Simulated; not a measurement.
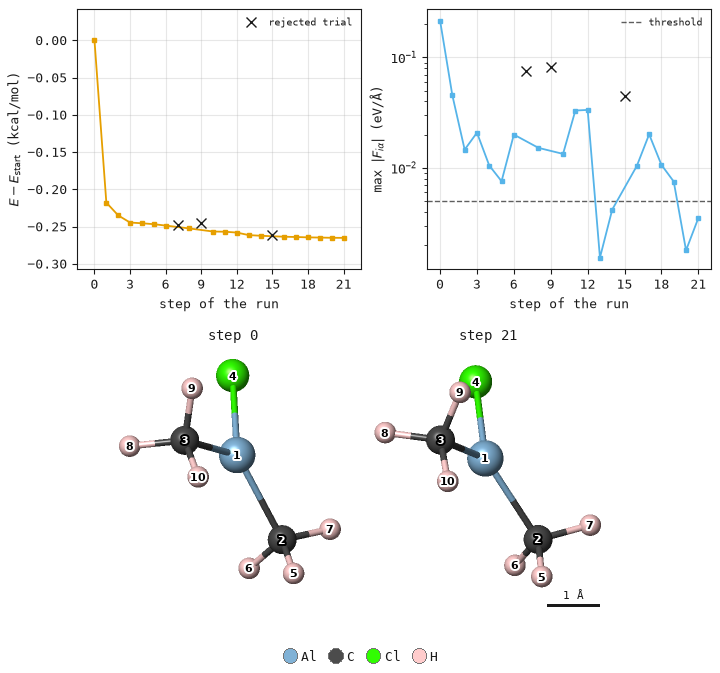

First and last geometry of a relaxation of C2H6AlCl, with the history of the run. Style: ball-and-stick. Shown from a free direction.

It is one of the separated products of a reaction.

These are results of an electronic-structure code, RKS PBE0-D4/def2-TZVP, not measurements. (force threshold 0.005 eV/Å; at most 200 steps)

### What do the curves and the structures tell?

It converged. Over 18 accepted moves (21 points after the start) the energy falls by 0.27 kcal/mol. Largest force component: 0.22 eV/Å at the start, 0.0035 eV/Å at the end. The line search rejected the trial steps at points 7, 9, 15 of the run, counted from 0. The forces were under the threshold at step 13 (counted from 0), but the run went on from there. The largest move after the best rigid fit is that of Cl4, 0.28 Å. Largest moves by element: Cl 0.28 Å, H 0.27 Å, Al 0.16 Å, C 0.02 Å. Some distances before and after: Al1–Cl4 2.122 → 2.114 Å.

| step | E − E(0), kcal/mol | largest force component, eV/Å | note |
| --- | --- | --- | --- |
| 0 | 0.00 | 0.2158 |  |
| 1 | -0.22 | 0.0453 |  |
| 2 | -0.23 | 0.0146 |  |
| 3 | -0.24 | 0.0208 |  |
| 4 | -0.25 | 0.0105 |  |
| 5 | -0.25 | 0.0076 |  |
| 6 | -0.25 | 0.0200 |  |
| 7 | -0.25 | 0.0760 | rejected |
| 8 | -0.25 | 0.0152 |  |
| 9 | -0.25 | 0.0814 | rejected |
| 10 | -0.26 | 0.0134 |  |
| 11 | -0.26 | 0.0330 |  |
| 12 | -0.26 | 0.0335 |  |
| 13 | -0.26 | 0.0015 |  |
| 14 | -0.26 | 0.0042 |  |
| 15 | -0.26 | 0.0445 | rejected |
| 16 | -0.26 | 0.0104 |  |
| 17 | -0.26 | 0.0201 |  |
| 18 | -0.26 | 0.0106 |  |
| 19 | -0.26 | 0.0075 |  |
| 20 | -0.27 | 0.0018 |  |
| 21 | -0.27 | 0.0035 |  |

Cost: the PBE0-D4/def2-TZVP relaxation behind this (10 atoms in its input) took 29 s of wall time on 8 threads of Arm Neoverse V1. Launch command: `dft run in.yaml --threads 8 --pin off --events-out ev --progress --plain --max-ram 19148MiB`. The host was shared with other jobs. The program was a development build.
